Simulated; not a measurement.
# The 2H-CrOS monolayer under a gate

How does the 2H-CrOS monolayer take up charge from its gate?

Main program and level: unnamed code; plane-wave DFT, PBEsol-D3(BJ), built-in PAW, in the first sound run; inputs show where later runs differ.

### 1. Starting point

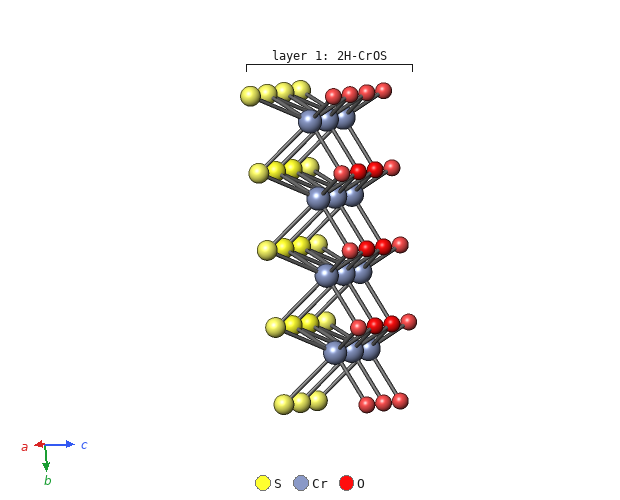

The starting structure, seen from the side, with the c axis across the page (sulfur yellow, chromium light blue, oxygen red). 2×3×1 cells are drawn. Some periodic images of atoms are drawn too.

The cell holds 3 atoms: 1 S, 1 Cr and 1 O. Its edges and angles: a = 2.842 Å, b = 2.842 Å, c = 36.360 Å, α = 90.0°, β = 90.0°, γ = 120.0°. Vacuum lies along c.

### 2. Relaxing the slab

The starting cell is a guess, so the in-plane lattice and the atoms are relaxed first, with the slab cut off from its images along the normal.

input.yaml reads:

```yaml
crystal:
  lattice:
    - [2.841782, 0.0, 0.0]
    - [-1.420891, 2.461055404, 0.0]
    - [0.0, 0.0, 36.3599455673]
  atoms:
    - { symbol: S, position: [0.3333333333, 0.6666666667, 0.4634220359] }
    - { symbol: Cr, position: [0.0, 0.0, 0.5085729816] }
    - { symbol: O, position: [0.3333333333, 0.6666666667, 0.5365779641] }
  periodic: [true, true, false]
kpoints:
  mp_grid: { grid: [12, 12, 1] }
hamiltonian:
  xc: pbesol
  dispersion: d3bj
scf:
  occupations: { method: fermi_dirac, width: 0.05 }
  convergence: { dr2_threshold: 1.0e-09 }
relax:
  f_tol: 0.004
  max_steps: 90
  cell: {}
output:
  write_potential: true
  write_density: true
  volumetric_format: npy
```

On the command line:

```bash
$ dft run input.yaml --threads 4 --pin off --max-ram 6144MiB --backend cpu --events-out ev --progress --plain --runs-dir out
```

Numbers of over 12 decimals in the logs are rounded to 6 here.

The log of the run:

```text
Warning: relax.cell: scf.convergence.dr2_threshold = 1e-9 eV is looser than the 1.87179196188e-10 eV advised for a relaxation that steers and ends on the stress (1e-10 eV for each atom of the cell: 3, times the square of relax.cell.stress_2d_tol = 0.05 N/m over 12.7 Å (the atoms' height at the walk's start and 5 Å past either face), 3.949e-2 GPa, over a crystal's default 0.05). What an SCF threshold leaves in a stress goes as its square root, and in the free energy as the threshold itself, and one threshold admits the most on a small cell: [figures from the program's tests cut] Set scf.convergence.dr2_threshold to 1.87179196188e-10 eV or tighter. [rest of the remark cut]
Engine: dft, aarch64-unknown-linux-gnu
Pseudopotentials: kind: paw
Pseudopotential: S, paw, valence charge 6, recommended cutoff 420 eV (normal), S.paw
Pseudopotential: Cr, paw, valence charge 14, recommended cutoff 420 eV (normal), Cr.paw
Pseudopotential: O, paw, valence charge 6, recommended cutoff 420 eV (normal), O.paw
Functional definition: PBEsol
  exchange = pbesol_x
  correlation = pbesol_c
Crystal: 3 atoms, lattice volume = 254.294 Å³
Basis set: ecut = 420 eV, 5017 PW (Γ), exchange–correlation on 40×40×500 points (8 copies of the dense FFT grid, shifted against one another)
Bands: 17, of which v1, the nominal top of the filled ones, is band 13 counted from 1 (12 counted from 0)
Symmetry: 6 space group operations
Space group: P3m1 (ITA 156), of the structure as read, at distance tolerance 6.3e-5 Å
k-points: 19 of 144 (time reversal used)
Non-local potential: S, projectors of the file, l = 0: 2, l = 1: 2, l = 2: 2
Non-local potential: Cr, projectors of the file, l = 0: 3, l = 1: 2, l = 2: 3, l = 3: 1
Non-local potential: O, projectors of the file, l = 0: 2, l = 1: 2, l = 2: 1
PAW form: soft (Blöchl's): semilocal exchange-correlation on the pseudo side does not see the compensation charge
PAW frozen core: S, regenerated for the run's functional, and the local potential with it (the file was generated under x = pbe(κ = 0.804, μ = 0.219515), c = pbe(β = 0.066725))
PAW frozen core: Cr, regenerated for the run's functional, and the local potential with it (the file was generated under x = pbe(κ = 0.804, μ = 0.219515), c = pbe(β = 0.066725))
PAW frozen core: O, regenerated for the run's functional, and the local potential with it (the file was generated under x = pbe(κ = 0.804, μ = 0.219515), c = pbe(β = 0.066725))
PAW one-centre angular grid: S, 110 points (default); XC on 64 Gauss nodes
PAW one-centre angular grid: Cr, 590 points (default); XC on 64 Gauss nodes
PAW one-centre angular grid: O, 110 points (default); XC on 64 Gauss nodes
Initial density: superposition of atomic densities (neutral atoms: chi_scale 0, normalization atom), corrected by the library's trained network
Initial wavefunctions: pseudopotential atomic-orbital guess
Functional: x = pbesol(κ = 0.804, μ = 0.123457), c = pbesol(β = 0.046)
SCF iter   1: F=—  HF=-4796.277089 eV  |F-HF|=—  |Δ(HF+E_count)|=         —  Δρ=8.66e-3  dr2=3.00e-1  ethr=1.77e-3  ⟨swp⟩=15.7  Hψ=3233  notcnv=0
preconditioner: auto → LDOS  [metal: Δε(μ)=0.087 eV  Ē_g=8.148 eV  σ=0.050 eV  W_gap=0.37  n_scr=20 (ndim 8)  ℏωp=9.9 eV  f_vac=0.827  D(μ)=1.17/eV (n_scr^D=10)  β→1.0]
SCF iter   2: F=—  HF=-4796.342045 eV  |F-HF|=—  |Δ(HF+E_count)|=   6.50e-2  Δρ=1.37e-2  dr2=1.34e0  ethr=1.15e-3  ⟨swp⟩=3.7  Hψ=880  notcnv=0  recentre
SCF iter   3: F=—  HF=-4796.255912 eV  |F-HF|=—  |Δ(HF+E_count)|=   8.61e-2  Δρ=5.90e-3  dr2=2.53e-1  ethr=1.15e-3  ⟨swp⟩=3.6  Hψ=746  notcnv=0
SCF iter   4: F=—  HF=-4796.239898 eV  |F-HF|=—  |Δ(HF+E_count)|=   1.60e-2  Δρ=9.23e-4  dr2=9.80e-4  ethr=9.75e-4  ⟨swp⟩=2.3  Hψ=585  notcnv=0
SCF iter   5: F=—  HF=-4796.241251 eV  |F-HF|=—  |Δ(HF+E_count)|=   1.35e-3  Δρ=6.11e-4  dr2=8.69e-4  ethr=3.77e-6  ⟨swp⟩=3.5  Hψ=861  notcnv=0
SCF iter   6: F=—  HF=-4796.241112 eV  |F-HF|=—  |Δ(HF+E_count)|=   1.39e-4  Δρ=2.02e-4  dr2=1.01e-4  ethr=3.34e-6  ⟨swp⟩=3.0  Hψ=555  notcnv=0
SCF iter   7: F=—  HF=-4796.241195 eV  |F-HF|=—  |Δ(HF+E_count)|=   8.30e-5  Δρ=3.16e-4  dr2=3.12e-4  ethr=3.87e-7  ⟨swp⟩=2.8  Hψ=674  notcnv=0  recentre
SCF iter   8: F=—  HF=-4796.241138 eV  |F-HF|=—  |Δ(HF+E_count)|=   5.71e-5  Δρ=3.14e-5  dr2=1.31e-6  ethr=3.87e-7  ⟨swp⟩=3.1  Hψ=687  notcnv=0
SCF iter   9: F=—  HF=-4796.241145 eV  |F-HF|=—  |Δ(HF+E_count)|=   6.54e-6  Δρ=1.38e-5  dr2=2.88e-7  ethr=5.03e-9  ⟨swp⟩=3.6  Hψ=774  notcnv=0
SCF iter  10: F=—  HF=-4796.241147 eV  |F-HF|=—  |Δ(HF+E_count)|=   1.67e-6  Δρ=6.98e-6  dr2=4.37e-8  ethr=1.11e-9  ⟨swp⟩=2.8  Hψ=653  notcnv=0
SCF iter  11: F=—  HF=-4796.241147 eV  |F-HF|=—  |Δ(HF+E_count)|=   1.36e-7  Δρ=1.77e-6  dr2=3.81e-9  ethr=1.68e-10  ⟨swp⟩=3.2  Hψ=720  notcnv=0
SCF iter  12: F=-4796.241147 eV  HF=-4796.241147 eV  |F-HF|=9.41e-9  |Δ(HF+E_count)|=   1.03e-8  Δρ=2.91e-7  dr2=3.42e-10  ethr=3.85e-12  ⟨swp⟩=12.8  Hψ=2718  notcnv=0
SCF 1 converged in 12 iterations: F = -4796.241147 eV  dr2 = 3.42e-10
  greatest PAW one-centre occupation: 1.000 electrons in one spin orbital (limit 2), on the Cr atom at site 1 (counted from 0), in its partial waves of l = 0
relax step   1: F+E_penalty+E_count = -4796.24114673 eV  Δ(F+E_penalty+E_count) = +0.000e0 eV  max|allowed force component| = 1.457e0 eV/Å  Δτ_max = 0.0000 Å  P = -5.662 N/m  Ω = 254.294 Å³  fix = [c, alpha, beta]  reactions: c -0.000 N/m  (12 SCF iters, accepted)
Crystal: 3 atoms, lattice volume = 247.172 Å³
Basis set: ecut = 420 eV, 4861 PW (Γ), exchange–correlation on 40×40×500 points (8 copies of the dense FFT grid, shifted against one another)
Initial density: handed on by an earlier stage of this run
Initial wavefunctions: those handed on with the density
iter 1 solved again at ethr=1.10e-4 eV; its pass at ethr=3.10e-3 eV (dr2=2.86e-2 eV) is discarded
SCF iter   1: F=—  HF=-4796.356174 eV  |F-HF|=—  |Δ(HF+E_count)|=         —  Δρ=2.91e-3  dr2=2.89e-2  ethr=1.10e-4  ⟨swp⟩=3.2  Hψ=3312  notcnv=0
preconditioner: auto → LDOS  [insulator: Δε(μ)=0.193 eV  Ē_g=8.428 eV  σ=0.050 eV  W_gap=0.73  n_scr=20 (ndim 8)  ℏωp=10.0 eV  f_vac=0.829  D(μ)=0.17/eV (n_scr^D=4)  ε∞_Penn≈2.4  β→1.0]
SCF iter   2: F=—  HF=-4796.368570 eV  |F-HF|=—  |Δ(HF+E_count)|=   1.24e-2  Δρ=6.07e-3  dr2=1.51e-1  ethr=1.10e-4  ⟨swp⟩=2.6  Hψ=668  notcnv=0  recentre
SCF iter   3: F=—  HF=-4796.351946 eV  |F-HF|=—  |Δ(HF+E_count)|=   1.66e-2  Δρ=1.22e-3  dr2=4.87e-3  ethr=1.10e-4  ⟨swp⟩=4.0  Hψ=958  notcnv=0
SCF iter   4: F=—  HF=-4796.351419 eV  |F-HF|=—  |Δ(HF+E_count)|=   5.28e-4  Δρ=1.89e-4  dr2=2.21e-4  ethr=1.87e-5  ⟨swp⟩=2.5  Hψ=477  notcnv=0
[...]
SCF iter   8: F=—  HF=-4796.374209 eV  |F-HF|=—  |Δ(HF+E_count)|=   4.12e-5  Δρ=9.10e-6  dr2=3.89e-7  ethr=9.89e-9  ⟨swp⟩=2.8  Hψ=604  notcnv=0
SCF iter   9: F=—  HF=-4796.374209 eV  |F-HF|=—  |Δ(HF+E_count)|=   2.13e-8  Δρ=1.54e-6  dr2=6.82e-9  ethr=1.50e-9  ⟨swp⟩=3.3  Hψ=654  notcnv=0
SCF iter  10: F=-4796.374209 eV  HF=-4796.374209 eV  |F-HF|=1.38e-9  |Δ(HF+E_count)|=   5.36e-9  Δρ=3.83e-7  dr2=4.15e-10  ethr=3.85e-12  ⟨swp⟩=11.4  Hψ=3170  notcnv=0
SCF 3 converged in 10 iterations: F = -4796.374209 eV  dr2 = 4.15e-10
relax step   3: F+E_penalty+E_count = -4796.37420854 eV  Δ(F+E_penalty+E_count) = -2.277e-2 eV  max|allowed force component| = 3.086e-1 eV/Å  Δτ_max = 0.0246 Å  P = +0.778 N/m  Ω = 241.357 Å³  energy of the carried Pulay correction = +4.709e-3 eV  fix = [c, alpha, beta]  reactions: c +0.000 N/m  (10 SCF iters, accepted)
[...]
relax step   4: F+E_penalty+E_count = -4796.37601658 eV  Δ(F+E_penalty+E_count) = -1.808e-3 eV  max|allowed force component| = 1.580e-2 eV/Å  Δτ_max = 0.0067 Å  P = -0.114 N/m  Ω = 242.988 Å³  energy of the carried Pulay correction = +4.102e-3 eV  fix = [c, alpha, beta]  reactions: c -0.000 N/m  (9 SCF iters, accepted)
[...]
relax step   5: F+E_penalty+E_count = -4796.37611363 eV  Δ(F+E_penalty+E_count) = -9.706e-5 eV  max|allowed force component| = 4.036e-3 eV/Å  Δτ_max = 0.0004 Å  P = -0.013 N/m  Ω = 242.793 Å³  energy of the carried Pulay correction = +4.174e-3 eV  fix = [c, alpha, beta]  reactions: c -0.000 N/m  (8 SCF iters, accepted)
[...]
relax step   6: F+E_penalty+E_count = -4796.37612381 eV  Δ(F+E_penalty+E_count) = -1.018e-5 eV  max|allowed force component| = 3.918e-4 eV/Å  Δτ_max = 0.0001 Å  P = -0.002 N/m  Ω = 242.768 Å³  energy of the carried Pulay correction = +4.183e-3 eV  fix = [c, alpha, beta]  reactions: c -0.000 N/m  (6 SCF iters, accepted)
[...]
relax step   7: F+E_penalty+E_count = -4796.37298979 eV  Δ(F+E_penalty+E_count) = +3.134e-3 eV  max|allowed force component| = 9.335e-4 eV/Å  Δτ_max = 0.0000 Å  P = -0.099 N/m  Ω = 242.768 Å³  fix = [c, alpha, beta]  reactions: c -0.000 N/m  stress off target by 9.90e-2 N/m on what of the cell is left free  SCF on the basis re-selected at this cell (its energy is not comparable with the rows above)  (7 SCF iters)
[...]
relax step   8: F+E_penalty+E_count = -4796.37308670 eV  Δ(F+E_penalty+E_count) = -9.691e-5 eV  max|allowed force component| = 1.135e-4 eV/Å  Δτ_max = 0.0004 Å  P = -0.003 N/m  Ω = 242.558 Å³  energy of the carried Pulay correction = +7.849e-5 eV  fix = [c, alpha, beta]  reactions: c -0.000 N/m  (7 SCF iters, accepted)
iter 1 solved again at ethr=1.02e-7 eV; its pass at ethr=3.10e-3 eV (dr2=2.64e-5 eV) is discarded
SCF iter   1: F=—  HF=-4796.373060 eV  |F-HF|=—  |Δ(HF+E_count)|=         —  Δρ=2.11e-6  dr2=5.03e-9  ethr=1.02e-7  ⟨swp⟩=6.7  Hψ=5018  notcnv=0
eigensolver tolerance schedule: the retry pair's looser diagonalisation over-reported the residual by 5252.68 of it (diagonalisation noise at 0.21 of the residual, at the tolerance the schedule requests for it); recorded, not acted on — ethr = c·dr2/N_el stays at c = 1.0e-1
preconditioner: auto → LDOS  [insulator: Δε(μ)=0.335 eV  Ē_g=8.545 eV  σ=0.050 eV  W_gap=0.93  n_scr=20 (ndim 8)  ℏωp=10.1 eV  f_vac=0.830  D(μ)=0.05/eV (n_scr^D=2)  ε∞_Penn≈2.4  β→1.0]
SCF iter   2: F=—  HF=-4796.373035 eV  |F-HF|=—  |Δ(HF+E_count)|=   2.47e-5  Δρ=3.53e-6  dr2=2.68e-8  ethr=1.93e-11  ⟨swp⟩=6.0  Hψ=1310  notcnv=0
SCF iter   3: F=—  HF=-4796.373035 eV  |F-HF|=—  |Δ(HF+E_count)|=   2.34e-9  Δρ=9.93e-7  dr2=4.61e-9  ethr=1.93e-11  ⟨swp⟩=3.3  Hψ=700  notcnv=0
SCF iter   4: F=—  HF=-4796.373035 eV  |F-HF|=—  |Δ(HF+E_count)|=  7.58e-10  Δρ=6.15e-7  dr2=1.05e-9  ethr=3.85e-12  ⟨swp⟩=14.5  Hψ=3103  notcnv=0
SCF iter   5: F=-4796.373035 eV  HF=-4796.373035 eV  |F-HF|=1.13e-10  |Δ(HF+E_count)|=  5.43e-10  Δρ=3.03e-7  dr2=7.15e-10  ethr=3.85e-12  ⟨swp⟩=11.0  Hψ=2189  notcnv=0
SCF 9 converged in 5 iterations: F = -4796.373035 eV  dr2 = 7.15e-10
relax step   9: F+E_penalty+E_count = -4796.37303534 eV  Δ(F+E_penalty+E_count) = +5.136e-5 eV  max|allowed force component| = 1.303e-4 eV/Å  Δτ_max = 0.0000 Å  P = -0.005 N/m  Ω = 242.558 Å³  fix = [c, alpha, beta]  reactions: c -0.000 N/m  stress off target by 4.90e-3 N/m on what of the cell is left free  SCF on the basis re-selected at this cell (its energy is not comparable with the rows above)  (5 SCF iters)
basis re-selected at this cell: Δ(F+E_penalty+E_count) = +5.136e-5 eV, ΔP = -0.001 N/m vs the last step (what re-selecting the basis moved, of the pressure what is left beyond the Pulay correction that the steps carried, after the strain that the cell walked since its last selection, with what the two solves' SCF thresholds leave and, on support functions, any second-order correction that the steps lacked; it is no m [...]
WARN: The output density's exchange-correlation potential varies sharply where the density is thin. Do not read a vacuum level from v_tot or v_xc, or from such a field of the output density. On a cell that repeats whose density bears no net charge and no dipole along the vacuum's axis use v_es (v_loc + v_h of the components); under efield.dipole_correction with no amplitude use v_es + v_field, which holds any externa [...]
SCF converged after 5 iterations
Free energy (F): -4796.373035 eV
Harris-Foulkes:  -4796.373035 eV  (|F-HF|=1.13e-10)
Internal energy: -4796.372408 eV  (E = F + TS)
E sigma→0 (E₀):  -4796.372722 eV
Entropy (-TS):   -0.000627 eV (-0.209 meV/atom)
Fermi energy:    -5.678284 eV
--- Per-component energies (eV) ---
  E_band       = -681.801161
  E_kinetic    = 626.618421
  E_local      = -74687.453299  (includes V_loc(G=0)·N_el)
  E_nonlocal   = 155.844546
  E_hartree    = 36930.110810
  E_xc         = -309.044754
  E_vxc        = -360.341968  (∫ρ·V_xc dr)
  E_paw        = -1901.846617  (= ΣΔE_a)
  E_vpaw       = -276.692758  (= ΣTr[D̂ρ^β])
  E_aug_tail   = 0.002815  (compensation charges beyond the density's cutoff)
  E_ewald      = 34389.582575
  E_disp       = -0.444141  (pairwise vdW)
  E_core_change = 0.257237  (= ΣΔE_core)
  E_smearing   = -0.000627  (= −TS)
  E_closure    = 0.000000  (closes the sum)
  Σ components = -4796.373035   (vs F -4796.373035, Δ=0.00e0)
--- Forces (eV/Å), atoms counted from 1 ---
  atom   1  S      0.00000000     0.00000000     0.00008183
  atom   2  Cr     0.00000000     0.00000000     0.00004801
  atom   3  O      0.00000000    -0.00000000    -0.00013047
  max |Σ_I F_I| component: 6.31e-7 eV/Å
--- 2D stress c σ (N/m, compression-positive) ---
       -0.004899       0.000000       0.000000
        0.000000      -0.004899      -0.000000
        0.000000      -0.000000      -0.000000
  P = ½ c Tr σ = -0.0049 N/m
--- Band table (eV; the first three rows and the last of 19) ---
  k-point 0: bands = [... 9 lower, -9.5397, -7.6014, -7.6014, -5.8314, -4.1798, -4.1798, -2.8679, -2.8679]
  k-point 1: bands = [... 9 lower, -9.4062, -7.8279, -7.7040, -5.9294, -4.2311, -4.1349, -3.3710, -2.9743]
  k-point 2: bands = [... 9 lower, -9.3074, -8.4629, -7.9054, -6.2747, -4.4542, -4.1598, -4.0053, -3.1067]
  k-point 18: bands = [... 9 lower, -10.6333, -10.0902, -8.6210, -6.8986, -5.4964, -4.2770, -3.8622, -2.9480]
  the weakly bound empty levels are not read free of the cell's end (no_gap_told)
--- Relaxed structure (7 steps of the walk, 7 accepted, 2 SCFs on fresh bases) ---
  F+E_penalty+E_count = -4796.37303534 eV   max|allowed force component| = 1.303e-4 eV/Å   (the final SCF, on the basis selected at the relaxed cell)
  cell:  # Å, volume = 242.5578 Å³
    - [2.775433, 0, 0]
    - [-1.387716, 2.403595, 0]
    - [0, 0, 36.3599455673]
  atoms:
    - { symbol: S, position: [0.333333, 0.666667, 0.464625] }
    - { symbol: Cr, position: [-1.4847714526772705e-18, -3.767263919791303e-17, 0.507356] }
    - { symbol: O, position: [0.333333, 0.666667, 0.536592] }
```

Run time: 29 s. Hardware: 4 threads of Arm Neoverse V1, shared host; peak memory 0.54 GiB; 1.8 min of CPU time.

This run has no spin polarisation, although Cr can carry a moment.

Relaxation path:

| step | energy less that of the first step (eV) | largest force component (eV/Å) | volume (Å³) |
| --- | --- | --- | --- |
| 1 | 0.0000 | 1.4567 | 254.29 |
| 2 | -0.1103 | 0.7375 | 247.17 |
| 3 | -0.1331 | 0.3086 | 241.36 |
| 4 | -0.1349 | 0.0158 | 242.99 |
| 5 | -0.1350 | 0.0040 | 242.79 |
| 6 | -0.1350 | 0.0004 | 242.77 |
| 7* | -0.1318 | 0.0009 | 242.77 |
| 8 | -0.1319 | 0.0001 | 242.56 |
| 9* | -0.1319 | 0.0001 | 242.56 |

Relaxation steps marked * repeat the geometry before them on a plane-wave basis chosen anew for their cell, so energy and pressure can jump there.

Forces are held to the 6 operations that the run works with; a distortion that breaks them can't arise in this run.

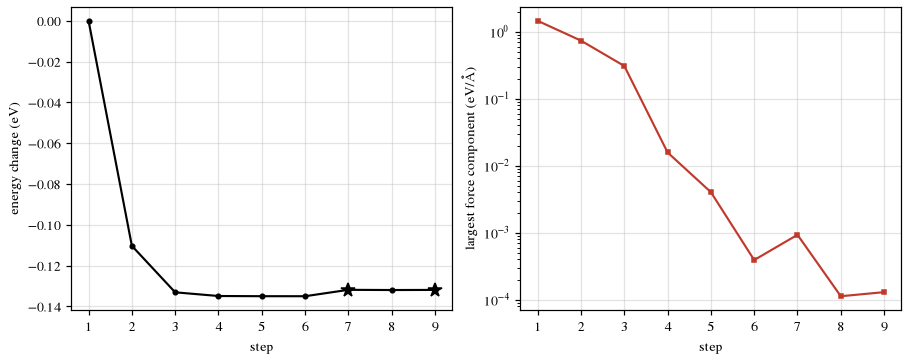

Energy and largest force along the relaxation. Stars mark steps on a basis chosen anew.

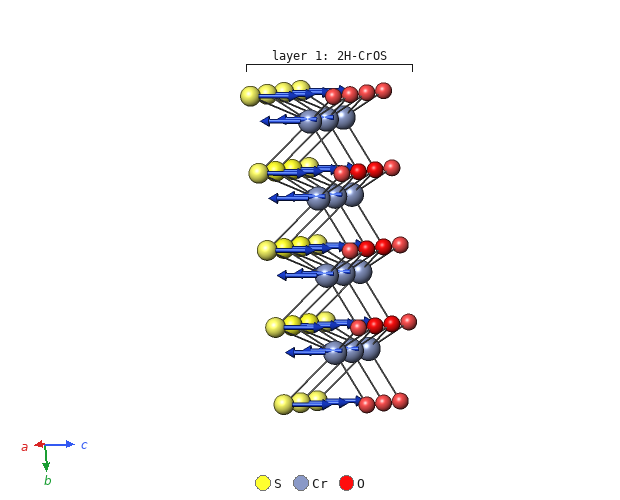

Displacements in the relaxation, exaggerated, measured against the changing cell; the longest in the cell stands for 0.04 Å. 2×3×1 cells are drawn. Some periodic images of atoms are drawn too.

| cell as run | before | after | change |
| --- | --- | --- | --- |
| a (Å) | 2.842 | 2.775 | -2.3 % |
| b (Å) | 2.842 | 2.775 | -2.3 % |

The atoms that moved most (Å, along periodic axes as changes of fractional coordinates times the final cell, across vacuum about the mean position):

| atom | dx | dy | dz | length |
| --- | --- | --- | --- | --- |
| Cr2 | 0.000 | 0.000 | -0.044 | 0.044 |
| S1 | 0.000 | 0.000 | 0.044 | 0.044 |

The relaxed structure:

```xyz
3
Lattice="2.7754 0.0000 0.0000 -1.3877 2.4036 0.0000 0.0000 0.0000 36.3599" Properties=species:S:1:pos:R:3
S     0.0000    1.6024   16.8937
Cr    0.0000    0.0000   18.4474
O     0.0000    1.6024   19.5104
```

Numbers from this step:

```yaml
energy_at_zero_smearing: -4796.3727 eV
```

The lattice constant a goes from 2.842 to 2.775 Å.

(Continued in part 2 of 4.)

[Logs are printed without paths, hosts, clocks, repeated set-up lines and the standing remarks that a program may print on its own settings, such as how far it seeks lower states.]

[Hosts, paths, dates, database ids (printed as entryN), source tags and the programs' standing remarks are cut or masked in the printed files.]

[Maps of the electrostatic potential energy from the program leave out the sawtooth potential of an applied field or a dipole correction, so their vacuum need not be flat; planar profiles and work functions include it.]
